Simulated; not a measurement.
System: Hf(0001).

The structure is that after relaxation.

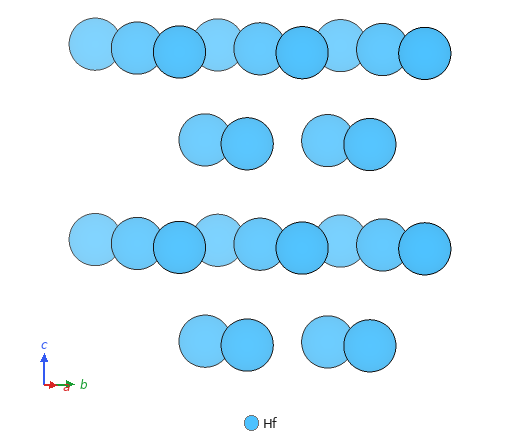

The structure (hafnium blue). 2×2×1 cells are drawn. Some periodic images of atoms are drawn too.

The cell holds 4 atoms: 4 Hf. Cell: a = 3.200 Å, b = 3.200 Å, c = 25.594 Å, α = 90.0°, β = 90.0°, γ = 60.0°. Vacuum lies along c.

```xyz
4
Lattice="3.2000 0.0000 0.0000 1.6000 2.7713 0.0000 0.0000 0.0000 25.5936" Properties=species:S:1:pos:R:3
Hf    3.2000    1.8475    9.0000
Hf    0.0000    0.0000   11.5312
Hf    3.2000    1.8475   14.1708
Hf    0.0000    0.0000   16.5502
```

Method: plane-wave DFT, PBE, built-in PAW. Settings: cutoff 420 eV, 12×12×1 k-mesh, smearing width 0.1 eV, metal Hf, face 0001, adsorbate Y, site fcc, 4 layers, coverage 0, PAW set soft 2. Values taken over the cell's volume include its vacuum. The main runs have no spin polarisation; a magnetic state could lie lower and would change these results.

Running mean over 2.5312 Å of the planar mean; the ramp of the sawtooth is left out.

Question: What does the calculation give for the electron's electrostatic potential energy less the Fermi level against z?

In the vacuum the potential turns flat, and its height over the Fermi level, 4.38 eV, is the work function of the face beside that plateau.

Table of electron's electrostatic potential energy less the Fermi level by z:

```
z (Å)  electron's electrostatic potential energy less the Fermi level (eV)
    4                                                                 4.38
    6                                                                 4.13
    8                                                                -4.04
   10                                                                -7.30
   12                                                                -7.07
   14                                                                -7.23
   16                                                                -7.96
   18                                                               -0.937
   20                                                                 4.24
   22                                                                 4.33
```

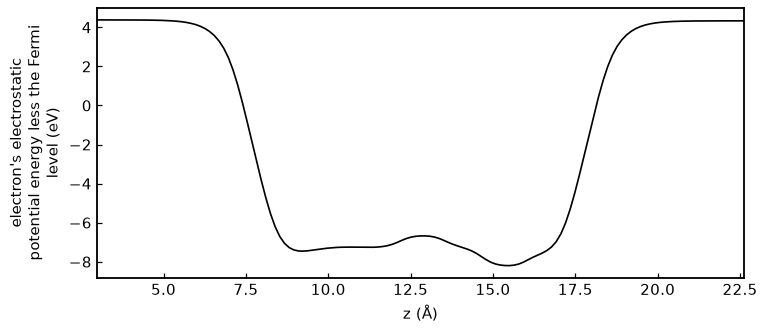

Electron's electrostatic potential energy less the Fermi level, plotted against z.

Measured cost of this study's runs, whether or not they are used above (PBE, cutoff 420 eV), all on 4 threads of Arm Neoverse V1, shared host:

| run | formula | atoms | k-mesh | wall time |
| --- | --- | --- | --- | --- |
| relaxation of atoms | Hf | 4 | 12×12×1 | 38 s |
| relaxation of atoms | YHf36 | 37 | 4×4×1 | 46 min |
| relaxation of atoms and DOS | YHf16 | 17 | 6×6×1 | 9.9 min |

[Logs are printed without paths, hosts, clocks, repeated set-up lines and the standing remarks that a program may print on its own settings, such as how far it seeks lower states.]

[Hosts, paths, dates, database ids (printed as entryN), source tags and the programs' standing remarks are cut or masked in the printed files.]

[Maps of the electrostatic potential energy from the program leave out the sawtooth potential of an applied field or a dipole correction, so their vacuum need not be flat; planar profiles and work functions include it.]
